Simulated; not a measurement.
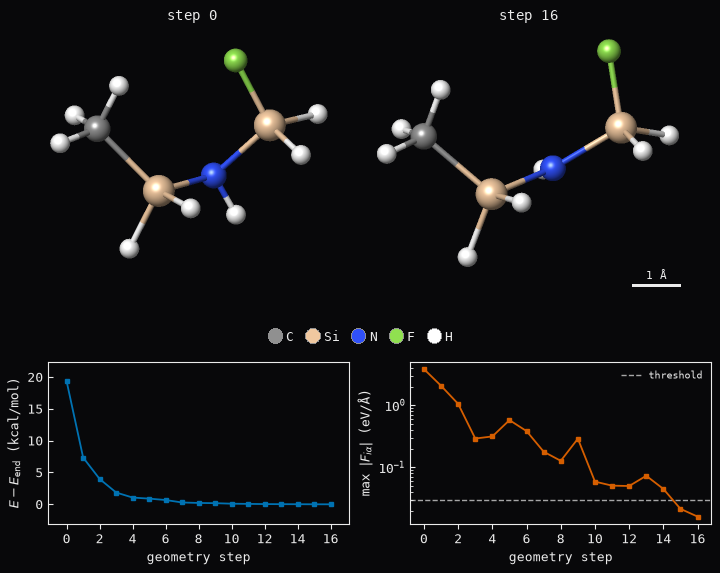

First and last geometry of a relaxation of CH8FNSi2 (coarse preliminary run), with the history of the run. Style: ball-and-stick. Shown at a tilt.

The start comes from a force field.

The calculation used RKS PBE-D4/def2-SVP.

Input file:
```yaml
crystal:
  periodic: [false, false, false]
  atoms:
    - {symbol: C, position_ang: [-1.696200, 0.943400, 0.296700]}
    - {symbol: Si, position_ang: [0.018300, 0.503600, 0.882500]}
    - {symbol: N, position_ang: [0.559100, -0.994400, 0.472400]}
    - {symbol: Si, position_ang: [1.102400, -1.037500, -1.146300]}
    - {symbol: F, position_ang: [-0.127900, -0.651100, -2.098600]}
    - {symbol: H, position_ang: [-1.708200, 1.001800, -0.803300]}
    - {symbol: H, position_ang: [-2.440800, 0.193200, 0.597000]}
    - {symbol: H, position_ang: [-2.031600, 1.897700, 0.671400]}
    - {symbol: H, position_ang: [0.046600, 0.481300, 2.342300]}
    - {symbol: H, position_ang: [1.051600, 1.552700, 0.434200]}
    - {symbol: H, position_ang: [1.321800, -1.279100, 1.046900]}
    - {symbol: H, position_ang: [1.569700, -2.466100, -1.418200]}
    - {symbol: H, position_ang: [2.220600, -0.106800, -1.311800]}
basis:
  gaussian: {orbitals: def2-SVP}
hamiltonian: {xc: pbe, dispersion: d4}
relax: {f_tol: 0.03, max_steps: 200}
```

Command:
```bash
dft run in.yaml --threads 4 --pin off --events-out ev --progress --plain --max-ram 10444MiB
```

Question: What do the curves and the structures tell?

Answer: It converged. The atom that moves furthest after the best rigid fit is H11 (1.25 Å). Largest moves by element: H 1.25 Å, F 0.85 Å, Si 0.33 Å, C 0.26 Å, N 0.25 Å. Some distances before and after: Si2–Si4 2.769 → 3.140 Å, Si2–N3 1.645 → 1.767 Å, Si2–H9 1.460 → 1.507 Å, Si4–F5 1.603 → 1.646 Å. Bond angles that change, for instance: Si2–N3–Si4 111.3° → 127.7°, Si4–N3–H11 107.2° → 115.4°, N3–Si2–H9 103.2° → 108.7°. After 16 geometry steps the energy has fallen by 19.3 kcal/mol. The largest force component goes from 3.8 to 0.016 eV/Å. Cost: 26 s on 4 threads of Arm Neoverse V1, on a shared host.
